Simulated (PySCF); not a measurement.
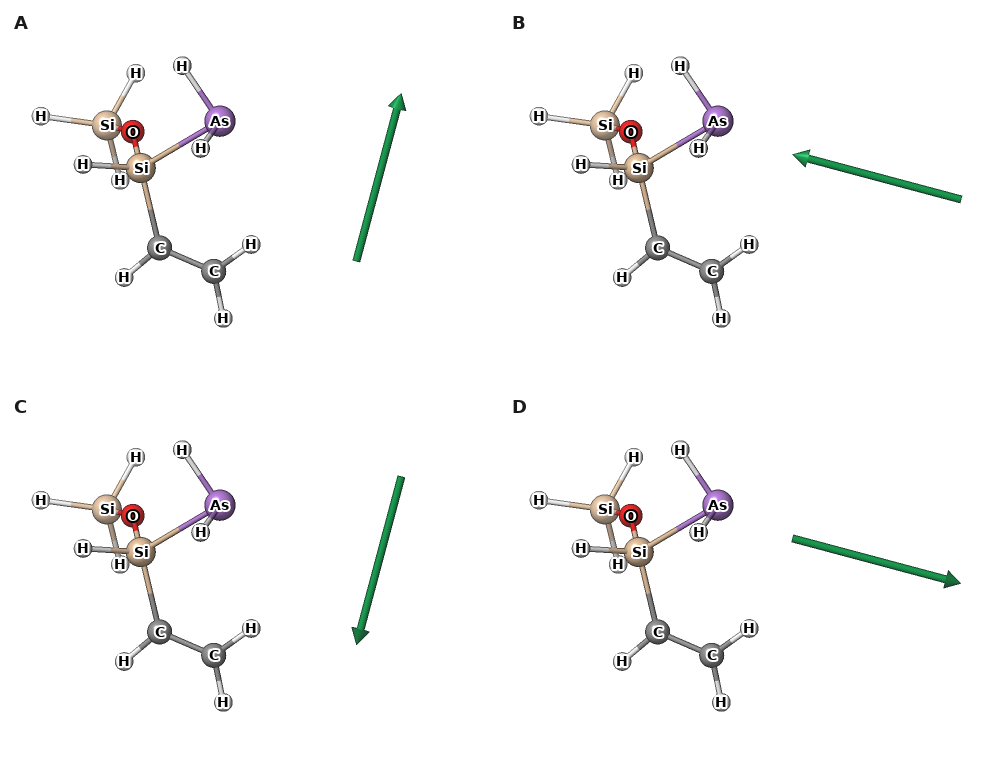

The same molecule four times, each with an arrow. The geometry was computed by an optimisation with PBE0-D3(BJ)/def2-SVP. No frequency run is at hand to confirm it as a minimum. Method: ωB97X-D/def2-SVPD, gas phase (PySCF 2.14.0).

Question: Which arrow points along the dipole moment, from the negative to the positive end?

Answer: C. The dipole moment is 1.17 D.

Run time: the TDDFT wB97X-D/def2-SVPD run behind this (15 atoms in its input) took 54 s on one thread (processor not recorded).
